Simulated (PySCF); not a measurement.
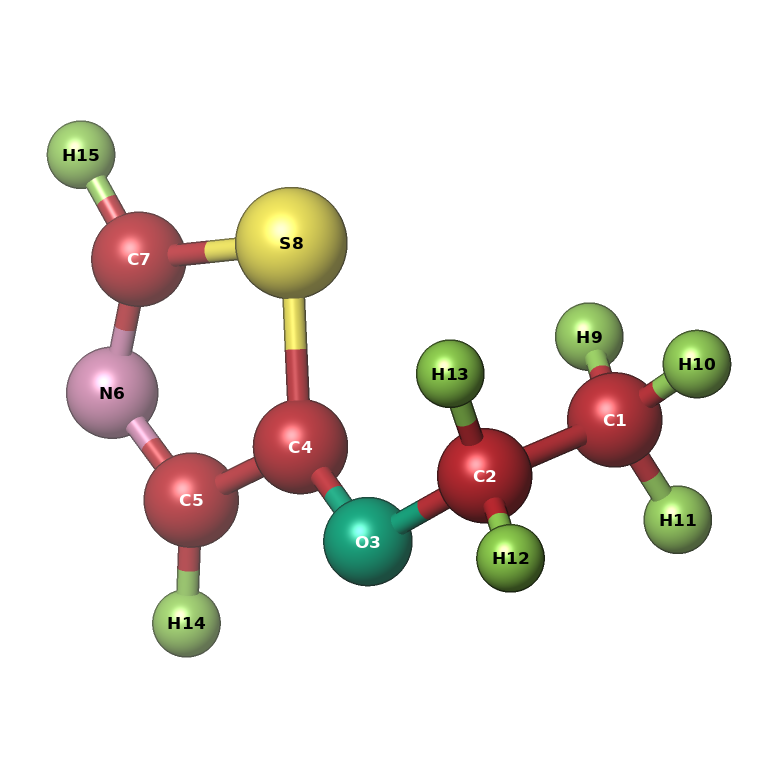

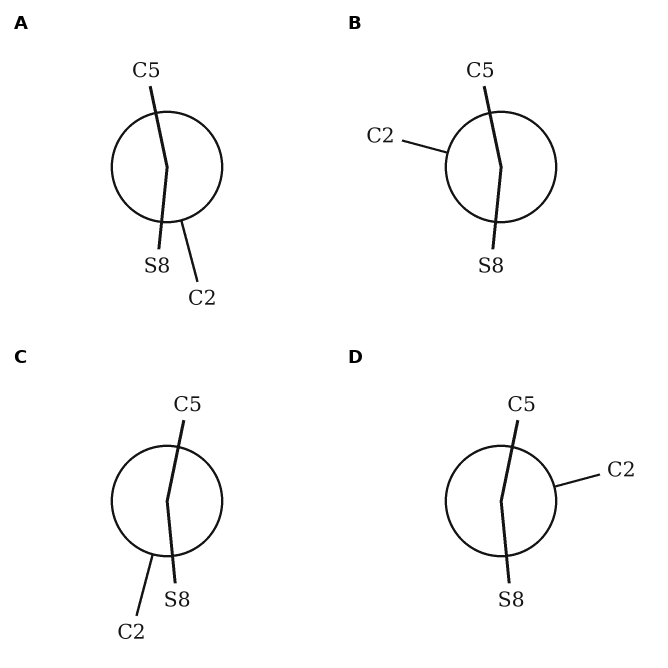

Distant atoms are faded towards the background colour. Bonds that would overlap in a projection are set slightly apart. Geometry: a frame of a GFN2-xTB molecular-dynamics simulation, not a minimum.

Which Newman projection shows the view along C4–O3, with C4 in front?

Answer. A. The torsion angle S8–C4–O3–C2 is −21°, synperiplanar.

Time and hardware: the PBE0/pcSseg-1 NMR shielding run behind this (15 atoms in its input) took 67 s on one thread (processor not recorded).
